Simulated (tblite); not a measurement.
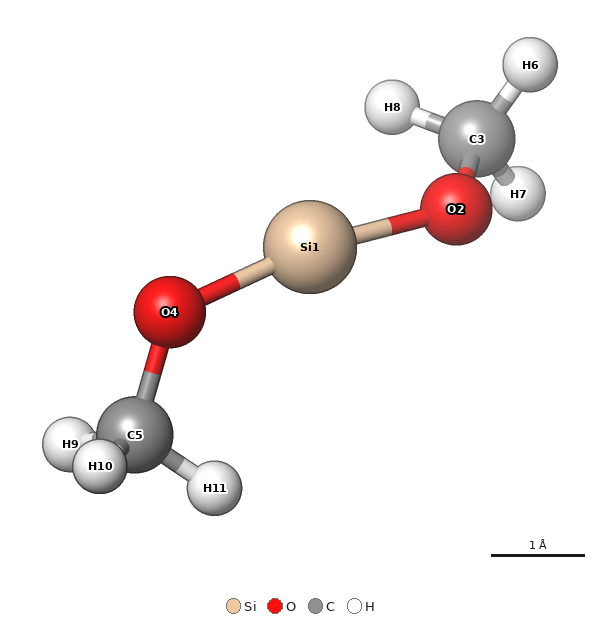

The structure as given in the input (ball-and-stick view, seen at a tilt; atoms are numbered from 1 in the order of the input).

## C$_{2}$H$_{6}$O$_{2}$Si: geometry relaxation

System: C$_{2}$H$_{6}$O$_{2}$Si, multiplicity 3, SMILES CO[Si]OC.
Method: GFN2-xTB geometry optimisation, gas phase (tblite 0.8.0).

## Log
```
step      E/eV     max force
  0    -464.58476    3.626
  1    -465.01229    1.387
  2    -465.12774    0.905
  3    -465.18698    0.976
  4    -465.29315    0.994
  5    -465.39663    0.921
  6    -465.49915    0.954
  7    -465.57394    0.969
  8    -465.61639    0.663
  9    -465.65072    0.777
 10    -465.68820    0.399
 11    -465.70326    0.367
 12    -465.71904    0.402
 13    -465.73976    0.530
 14    -465.75964    0.435
 15    -465.77415    0.346
 16    -465.78532    0.322
 17    -465.79904    0.555
 18    -465.81629    0.640
 19    -465.82964    0.401
 20    -465.83547    0.166
 21    -465.83790    0.125
 22    -465.83962    0.133
 23    -465.84100    0.121
 24    -465.84180    0.067
 25    -465.84211    0.037
 26    -465.84223    0.032
 27    -465.84233    0.027
 28    -465.84241    0.022
 29    -465.84249    0.023
 30    -465.84257    0.036
 31    -465.84269    0.048
 32    -465.84292    0.057
 33    -465.84334    0.070
 34    -465.84398    0.088
 35    -465.84469    0.084
 36    -465.84536    0.059
 37    -465.84590    0.071
 38    -465.84658    0.081
 39    -465.84766    0.100
 40    -465.84875    0.088
 41    -465.84953    0.065
 42    -465.85007    0.072
 43    -465.85041    0.081
 44    -465.85075    0.050
 45    -465.85090    0.024
 46    -465.85096    0.019
 47    -465.85103    0.026
 48    -465.85118    0.041
 49    -465.85146    0.060
 50    -465.85197    0.077
 51    -465.85275    0.083
 52    -465.85383    0.110
 53    -465.85526    0.119
 54    -465.85692    0.095
 55    -465.85824    0.107
 56    -465.85183    0.335
 57    -465.85926    0.050
 58    -465.85951    0.037
 59    -465.85971    0.042
 60    -465.85980    0.034
 61    -465.85999    0.029
 62    -465.86005    0.029
 63    -465.86017    0.028
 64    -465.86028    0.024
 65    -465.86039    0.018
 66    -465.86044    0.014
 67    -465.86048    0.013
 68    -465.86050    0.012
 69    -465.86052    0.009
 70    -465.86053    0.013
 71    -465.86055    0.010
 72    -465.86056    0.009
 73    -465.86061    0.014
 74    -465.86066    0.020
 75    -465.86080    0.036
 76    -465.86101    0.049
 77    -465.86131    0.058
 78    -465.86165    0.045
 79    -465.86194    0.035
 80    -465.86197    0.052
 81    -465.86219    0.026
 82    -465.86225    0.016
 83    -465.86231    0.008
```

## Trajectory as extended XYZ (Å, eV, eV/Å), 20 of the 29 frames kept, from step=0 to step=83
```
11
Properties=species:S:1:pos:R:3:forces:R:3 step=0 energy=-464.58476
Si    1.1741    0.6274    1.3373   -0.5690  -0.2210   0.4310
O     0.2535   -0.6775    0.5748    0.4310   1.7910   0.8640
C     0.7829   -1.7430   -0.1316    0.6980   2.0650  -0.0070
O     1.9662    2.1177    1.8832   -0.0890  -1.5610  -0.2390
C     1.8543    3.3556    1.2796   -1.1040  -1.4280  -0.0700
H     0.5064   -2.6215    0.2723   -1.2100  -3.0300   1.5840
H     0.4734   -1.6839   -1.1168   -0.8290   0.1360  -2.1960
H     1.8301   -1.6929   -0.1243    1.8350   0.0090  -0.0020
H     2.7007    3.5626    0.7296    2.0400   0.4670  -1.2690
H     1.7011    4.0821    1.9966   -0.2640   1.5360   1.7220
H     1.0117    3.3404    0.6312   -0.9400   0.2330  -0.8190
11
Properties=species:S:1:pos:R:3:forces:R:3 step=3 energy=-465.18698
Si    1.1423    0.6176    1.3781   -0.3470   0.0050   0.9120
O     0.2877   -0.6036    0.5975    0.4980   0.0510  -0.4230
C     0.7954   -1.7231   -0.1316    0.2630  -0.0790  -0.1540
O     1.9591    2.0522    1.8528   -0.0410  -0.1280  -0.7430
C     1.8383    3.3348    1.2787   -0.0980   0.1030  -0.1890
H     0.4732   -2.6767    0.3119   -0.0830   0.4500   0.0430
H     0.4465   -1.6753   -1.1750    0.0060   0.0850   0.3580
H     1.8938   -1.6923   -0.1247   -0.1770  -0.0940  -0.0490
H     2.7480    3.5701    0.7014   -0.2220  -0.1270   0.1840
H     1.6958    4.1118    2.0442    0.0660  -0.4150  -0.0190
H     0.9744    3.3514    0.5988    0.1340   0.1490   0.0810
11
Properties=species:S:1:pos:R:3:forces:R:3 step=9 energy=-465.65072
Si    0.9774    0.5826    1.6851    0.1490   0.0870  -0.3900
O     0.4497   -0.4759    0.5019   -0.1800   0.6760   0.3380
C     0.8593   -1.6653   -0.1210    0.0890  -0.0080  -0.0390
O     1.9591    1.9384    1.6124   -0.1280  -0.5840   0.0900
C     1.8020    3.2872    1.2254    0.0240  -0.1110  -0.0860
H     0.4388   -2.5465    0.3669    0.0110   0.0900   0.3030
H     0.4454   -1.6431   -1.1300    0.0900   0.1120  -0.1180
H     1.9420   -1.7579   -0.1657    0.1380  -0.0060  -0.0080
H     2.7244    3.5545    0.7116    0.0390   0.0290  -0.1700
H     1.7030    3.9581    2.0813   -0.1050  -0.2620   0.2050
H     0.9532    3.4349    0.5641   -0.1260  -0.0230  -0.1260
11
Properties=species:S:1:pos:R:3:forces:R:3 step=12 energy=-465.71904
Si    0.9524    0.5819    1.7156    0.0110  -0.0100  -0.0420
O     0.4636   -0.3978    0.4916    0.0180  -0.2280  -0.2940
C     0.8775   -1.6194   -0.1054   -0.0640  -0.0320  -0.0220
O     1.9537    1.8740    1.5585    0.1620   0.2590  -0.1570
C     1.7933    3.2418    1.2044   -0.0070   0.0220   0.0320
H     0.4428   -2.4770    0.4157   -0.0090   0.1550   0.2070
H     0.4682   -1.6200   -1.1169   -0.0140   0.1320  -0.0410
H     1.9576   -1.7780   -0.1786   -0.0240   0.3390   0.2140
H     2.7109    3.5514    0.6963   -0.0340  -0.1480  -0.0160
H     1.6912    3.8586    2.1027   -0.0560  -0.1960   0.0630
H     0.9432    3.4515    0.5480    0.0160  -0.2940   0.0560
11
Properties=species:S:1:pos:R:3:forces:R:3 step=18 energy=-465.81629
Si    0.9510    0.5809    1.6807    0.1010   0.0840   0.0600
O     0.4548   -0.3153    0.3962   -0.2740   0.5570   0.1570
C     0.8764   -1.5467   -0.0847    0.0940  -0.2570  -0.1890
O     2.0250    1.8095    1.4447   -0.0490  -0.2960   0.0690
C     1.7858    3.1690    1.1945    0.0960   0.0320  -0.1000
H     0.4488   -2.3498    0.5247    0.0180  -0.0130  -0.1270
H     0.4929   -1.5923   -1.1094    0.0770  -0.2260   0.1030
H     1.9649   -1.6440   -0.0924   -0.0010   0.0050  -0.0090
H     2.6854    3.5213    0.6816   -0.1020   0.1540   0.0950
H     1.6531    3.6994    2.1433    0.0190   0.0010  -0.1290
H     0.9162    3.3350    0.5530    0.0210  -0.0410   0.0690
11
Properties=species:S:1:pos:R:3:forces:R:3 step=21 energy=-465.83790
Si    0.9591    0.5823    1.6730   -0.0500  -0.0350   0.1090
O     0.4271   -0.2712    0.3752   -0.0800  -0.0870  -0.0100
C     0.8751   -1.5238   -0.0813   -0.0240   0.0200  -0.0080
O     2.0511    1.7804    1.4249    0.0570   0.0790   0.0630
C     1.7904    3.1429    1.1906    0.0130   0.0370  -0.0240
H     0.4528   -2.3261    0.5276   -0.0140   0.0280   0.0520
H     0.5038   -1.6202   -1.0993    0.0350  -0.0520  -0.0990
H     1.9630   -1.6023   -0.0671    0.0130   0.0280  -0.0300
H     2.6739    3.5347    0.6898    0.0250   0.0850  -0.0440
H     1.6477    3.6745    2.1349    0.0070  -0.0710   0.0170
H     0.9104    3.2957    0.5636    0.0170  -0.0330  -0.0260
11
Properties=species:S:1:pos:R:3:forces:R:3 step=27 energy=-465.84233
Si    0.9602    0.5815    1.6709   -0.0020   0.0120   0.0110
O     0.4067   -0.2759    0.3786   -0.0170   0.0100   0.0090
C     0.8701   -1.5214   -0.0840    0.0020  -0.0090   0.0020
O     2.0621    1.7812    1.4375   -0.0100   0.0040  -0.0050
C     1.7956    3.1430    1.1893    0.0030  -0.0030   0.0020
H     0.4540   -2.3215    0.5320    0.0070  -0.0130  -0.0010
H     0.5126   -1.6330   -1.1080   -0.0040   0.0130   0.0040
H     1.9591   -1.5847   -0.0661    0.0120   0.0110  -0.0120
H     2.6733    3.5498    0.6853   -0.0130  -0.0080   0.0100
H     1.6467    3.6678    2.1361   -0.0030  -0.0100  -0.0160
H     0.9141    3.2801    0.5604    0.0250  -0.0070  -0.0050
11
Properties=species:S:1:pos:R:3:forces:R:3 step=30 energy=-465.84257
Si    0.9578    0.5829    1.6727   -0.0060  -0.0060   0.0070
O     0.4039   -0.2758    0.3815   -0.0090  -0.0140   0.0020
C     0.8702   -1.5209   -0.0832    0.0030   0.0210   0.0040
O     2.0623    1.7795    1.4366    0.0000   0.0080   0.0010
C     1.7962    3.1410    1.1896   -0.0010  -0.0010  -0.0140
H     0.4557   -2.3223    0.5325    0.0180  -0.0080  -0.0060
H     0.5133   -1.6313   -1.1073   -0.0180   0.0110   0.0020
H     1.9595   -1.5803   -0.0689    0.0050   0.0060   0.0060
H     2.6715    3.5503    0.6859    0.0350  -0.0060   0.0070
H     1.6457    3.6658    2.1356   -0.0110  -0.0070  -0.0030
H     0.9184    3.2779    0.5570   -0.0150  -0.0040  -0.0050
11
Properties=species:S:1:pos:R:3:forces:R:3 step=36 energy=-465.84536
Si    0.9301    0.5917    1.6947    0.0430  -0.0340   0.0200
O     0.3583   -0.2942    0.4316    0.0160   0.0030   0.0270
C     0.8731   -1.5038   -0.0760   -0.0200  -0.0160  -0.0290
O     2.0579    1.7643    1.4346   -0.0220  -0.0210   0.0040
C     1.8045    3.1264    1.1758   -0.0020  -0.0100   0.0060
H     0.5093   -2.3463    0.5183    0.0200   0.0470   0.0140
H     0.4915   -1.5935   -1.0929    0.0120  -0.0280  -0.0300
H     1.9648   -1.5178   -0.0911   -0.0340   0.0350   0.0120
H     2.7008    3.5381    0.7089   -0.0250  -0.0390   0.0150
H     1.6155    3.6482    2.1173   -0.0130   0.0140  -0.0360
H     0.9487    3.2536    0.5108    0.0240   0.0490  -0.0030
11
Properties=species:S:1:pos:R:3:forces:R:3 step=39 energy=-465.84766
Si    0.9161    0.5882    1.7190    0.0570  -0.0450   0.0440
O     0.3255   -0.3076    0.4753   -0.0210  -0.0300  -0.0620
C     0.8718   -1.4876   -0.0753    0.0020   0.0570   0.0460
O     2.0520    1.7452    1.4318   -0.0420   0.0900  -0.0140
C     1.8095    3.1104    1.1639   -0.0300  -0.0230   0.0200
H     0.5577   -2.3520    0.5107   -0.0430  -0.0250   0.0330
H     0.4768   -1.5707   -1.0868   -0.0090  -0.0130  -0.0260
H     1.9606   -1.4588   -0.1052    0.0420   0.0380  -0.0280
H     2.7224    3.5205    0.7300   -0.0250  -0.0470   0.0020
H     1.5874    3.6345    2.0966    0.0050   0.0000  -0.0170
H     0.9746    3.2447    0.4721    0.0650  -0.0010   0.0010
11
Properties=species:S:1:pos:R:3:forces:R:3 step=45 energy=-465.85090
Si    0.9088    0.5694    1.7561    0.0000   0.0010  -0.0020
O     0.2819   -0.3268    0.5271    0.0210   0.0100  -0.0010
C     0.8721   -1.4614   -0.0692    0.0010  -0.0050  -0.0040
O     2.0330    1.7262    1.4274   -0.0040  -0.0080   0.0220
C     1.8113    3.0902    1.1505    0.0010  -0.0010  -0.0010
H     0.6170   -2.3573    0.5017    0.0070   0.0210   0.0010
H     0.4555   -1.5415   -1.0735   -0.0140  -0.0060   0.0020
H     1.9575   -1.3696   -0.1310   -0.0050  -0.0030  -0.0090
H     2.7495    3.4852    0.7601   -0.0030   0.0010   0.0070
H     1.5488    3.6202    2.0686   -0.0010   0.0060  -0.0080
H     1.0189    3.2324    0.4141   -0.0020  -0.0150  -0.0080
11
Properties=species:S:1:pos:R:3:forces:R:3 step=48 energy=-465.85118
Si    0.9097    0.5655    1.7602   -0.0080   0.0180   0.0150
O     0.2829   -0.3244    0.5281    0.0050  -0.0110  -0.0240
C     0.8726   -1.4586   -0.0700   -0.0040   0.0200   0.0010
O     2.0307    1.7237    1.4312    0.0210   0.0340   0.0110
C     1.8107    3.0882    1.1493   -0.0080  -0.0180   0.0070
H     0.6209   -2.3526    0.5027    0.0060  -0.0160   0.0250
H     0.4516   -1.5426   -1.0716   -0.0160   0.0060  -0.0150
H     1.9571   -1.3637   -0.1351    0.0050  -0.0080  -0.0170
H     2.7513    3.4825    0.7633   -0.0110  -0.0100   0.0010
H     1.5459    3.6203    2.0658   -0.0110   0.0010  -0.0190
H     1.0210    3.2285    0.4082    0.0200  -0.0170   0.0160
11
Properties=species:S:1:pos:R:3:forces:R:3 step=54 energy=-465.85692
Si    0.8864    0.5576    1.8243    0.0140  -0.0250  -0.0080
O     0.2744   -0.3043    0.5625    0.0140   0.0780   0.0280
C     0.8738   -1.4062   -0.0816   -0.0040  -0.0690   0.0100
O     2.0333    1.7067    1.5511   -0.0340  -0.0640  -0.0090
C     1.8133    3.0356    1.1365    0.0490   0.0630   0.0340
H     0.7457   -2.3085    0.5244    0.0110   0.0500  -0.0580
H     0.3491   -1.5262   -1.0321    0.0670  -0.0240   0.0540
H     1.9399   -1.2420   -0.2595   -0.0770  -0.0020  -0.0210
H     2.7806    3.4307    0.8287    0.0460  -0.0160  -0.0590
H     1.4481    3.6329    1.9741   -0.0940   0.0010  -0.0160
H     1.1098    3.0905    0.3035    0.0080   0.0090   0.0450
11
Properties=species:S:1:pos:R:3:forces:R:3 step=57 energy=-465.85926
Si    0.8874    0.5513    1.8370    0.0040   0.0060  -0.0060
O     0.2751   -0.2905    0.5623    0.0360   0.0180   0.0300
C     0.8727   -1.3944   -0.0827   -0.0090  -0.0020   0.0030
O     2.0343    1.7029    1.5757   -0.0360  -0.0320   0.0020
C     1.8153    3.0260    1.1379    0.0380   0.0120  -0.0130
H     0.7700   -2.2922    0.5301   -0.0110   0.0000  -0.0010
H     0.3344   -1.5286   -1.0202   -0.0040  -0.0320  -0.0190
H     1.9302   -1.2206   -0.2875    0.0000   0.0210  -0.0060
H     2.7874    3.4154    0.8358    0.0110   0.0150   0.0050
H     1.4187    3.6346    1.9524   -0.0150  -0.0010   0.0100
H     1.1288    3.0629    0.2911   -0.0140  -0.0070  -0.0060
11
Properties=species:S:1:pos:R:3:forces:R:3 step=63 energy=-465.86017
Si    0.8794    0.5480    1.8641   -0.0020  -0.0110  -0.0090
O     0.2751   -0.2792    0.5771   -0.0010  -0.0080  -0.0040
C     0.8724   -1.3732   -0.0863    0.0020  -0.0070   0.0040
O     2.0297    1.6971    1.6158    0.0090  -0.0220   0.0010
C     1.8190    3.0059    1.1327    0.0000   0.0150  -0.0030
H     0.8175   -2.2703    0.5347    0.0140   0.0230  -0.0100
H     0.3008   -1.5314   -1.0010   -0.0050   0.0000   0.0070
H     1.9151   -1.1686   -0.3372   -0.0150  -0.0080   0.0120
H     2.7998    3.3985    0.8630   -0.0110   0.0050   0.0060
H     1.3780    3.6311    1.9115    0.0010   0.0050   0.0040
H     1.1674    3.0089    0.2574    0.0100   0.0080  -0.0090
11
Properties=species:S:1:pos:R:3:forces:R:3 step=66 energy=-465.86044
Si    0.8721    0.5450    1.8781    0.0010  -0.0110  -0.0040
O     0.2592   -0.2855    0.5974   -0.0070   0.0050  -0.0010
C     0.8716   -1.3594   -0.0843   -0.0030   0.0000  -0.0060
O     2.0275    1.6865    1.6195   -0.0070   0.0000  -0.0070
C     1.8218    2.9935    1.1264    0.0010   0.0010   0.0070
H     0.8522   -2.2615    0.5299    0.0100   0.0020   0.0060
H     0.2883   -1.5257   -0.9898   -0.0130  -0.0020   0.0000
H     1.9031   -1.1250   -0.3521    0.0090  -0.0080   0.0040
H     2.8075    3.3896    0.8827   -0.0020   0.0110  -0.0020
H     1.3571    3.6194    1.8907   -0.0010   0.0010   0.0010
H     1.1940    2.9900    0.2335    0.0140   0.0020   0.0020
11
Properties=species:S:1:pos:R:3:forces:R:3 step=72 energy=-465.86056
Si    0.8702    0.5428    1.8828    0.0020   0.0020  -0.0050
O     0.2568   -0.2848    0.6006    0.0010   0.0010  -0.0010
C     0.8710   -1.3550   -0.0855    0.0000  -0.0040   0.0030
O     2.0256    1.6851    1.6265    0.0070  -0.0030  -0.0010
C     1.8231    2.9896    1.1262   -0.0010   0.0040  -0.0020
H     0.8667   -2.2560    0.5309   -0.0010   0.0000   0.0040
H     0.2783   -1.5271   -0.9839    0.0000  -0.0060   0.0000
H     1.8986   -1.1140   -0.3630   -0.0040   0.0010  -0.0050
H     2.8097    3.3891    0.8909    0.0000  -0.0010   0.0090
H     1.3472    3.6182    1.8812   -0.0030  -0.0020   0.0020
H     1.2074    2.9791    0.2253   -0.0010   0.0080  -0.0040
11
Properties=species:S:1:pos:R:3:forces:R:3 step=75 energy=-465.86080
Si    0.8694    0.5437    1.8820    0.0030  -0.0040  -0.0120
O     0.2550   -0.2886    0.6029   -0.0230   0.0130   0.0150
C     0.8683   -1.3574   -0.0851   -0.0020   0.0030  -0.0140
O     2.0252    1.6852    1.6248    0.0160   0.0020   0.0010
C     1.8263    2.9914    1.1264   -0.0060  -0.0020   0.0080
H     0.8817   -2.2563    0.5344   -0.0010   0.0110   0.0010
H     0.2668   -1.5383   -0.9761   -0.0120  -0.0110   0.0090
H     1.8877   -1.1048   -0.3790    0.0330  -0.0120  -0.0040
H     2.8151    3.3970    0.9107   -0.0120  -0.0120   0.0040
H     1.3339    3.6150    1.8751   -0.0020  -0.0020   0.0040
H     1.2251    2.9801    0.2160    0.0050   0.0150  -0.0140
11
Properties=species:S:1:pos:R:3:forces:R:3 step=81 energy=-465.86219
Si    0.8860    0.5493    1.8414   -0.0020   0.0140  -0.0100
O     0.2652   -0.2876    0.5683    0.0200  -0.0160   0.0040
C     0.8567   -1.3884   -0.0895    0.0100   0.0090   0.0050
O     2.0366    1.6984    1.5917   -0.0120   0.0020  -0.0030
C     1.8323    3.0207    1.1411    0.0050   0.0020   0.0030
H     0.9006   -2.2548    0.5733   -0.0090   0.0070   0.0060
H     0.2190   -1.6172   -0.9428   -0.0020  -0.0040  -0.0100
H     1.8648   -1.1510   -0.4353   -0.0150   0.0070   0.0000
H     2.8218    3.4512    0.9908    0.0150   0.0050  -0.0110
H     1.2957    3.6053    1.8907   -0.0130  -0.0150   0.0070
H     1.2755    3.0410    0.2024    0.0020  -0.0100   0.0070
11
Properties=species:S:1:pos:R:3:forces:R:3 step=83 energy=-465.86231
Si    0.8851    0.5517    1.8398    0.0000  -0.0010  -0.0070
O     0.2647   -0.2886    0.5688    0.0020   0.0020  -0.0010
C     0.8558   -1.3886   -0.0895    0.0020  -0.0020   0.0000
O     2.0378    1.6982    1.5899   -0.0020   0.0010  -0.0010
C     1.8343    3.0212    1.1415   -0.0030   0.0020   0.0010
H     0.9065   -2.2524    0.5759    0.0010   0.0000   0.0070
H     0.2143   -1.6241   -0.9386   -0.0030   0.0060  -0.0010
H     1.8598   -1.1474   -0.4429    0.0010   0.0030   0.0010
H     2.8238    3.4557    0.9993   -0.0040  -0.0020  -0.0030
H     1.2883    3.6005    1.8888    0.0010  -0.0070  -0.0020
H     1.2840    3.0406    0.1989    0.0060   0.0000   0.0050
```

This output came from the following input.

## Input file
```
{"job": {"kind": "relax", "xc": "GFN2-xTB", "basis": "xTB"}, "charge": 0, "multiplicity": 3}
Si     1.174113     0.627378     1.337279
O      0.253464    -0.677493     0.574831
C      0.782857    -1.742980    -0.131574
O      1.966204     2.117708     1.883183
C      1.854325     3.355557     1.279583
H      0.506430    -2.621549     0.272300
H      0.473445    -1.683892    -1.116752
H      1.830067    -1.692926    -0.124264
H      2.700685     3.562561     0.729629
H      1.701057     4.082070     1.996607
H      1.011726     3.340433     0.631196
```

The first line tells a small driver script what to run in tblite; the rest is the geometry in Å.

Launched with:
```bash
OMP_NUM_THREADS=1 python <driver script> task.json out
```

## Results in brief

- outcome: converged
- total energy: −465.8623 eV
- hardware: 1 CPU thread, shared host
- wall time: 1.6 s
- peak memory: 0.18 GiB

Hardware used: one thread of Intel Xeon Platinum 8488C. The machine was shared with other jobs.
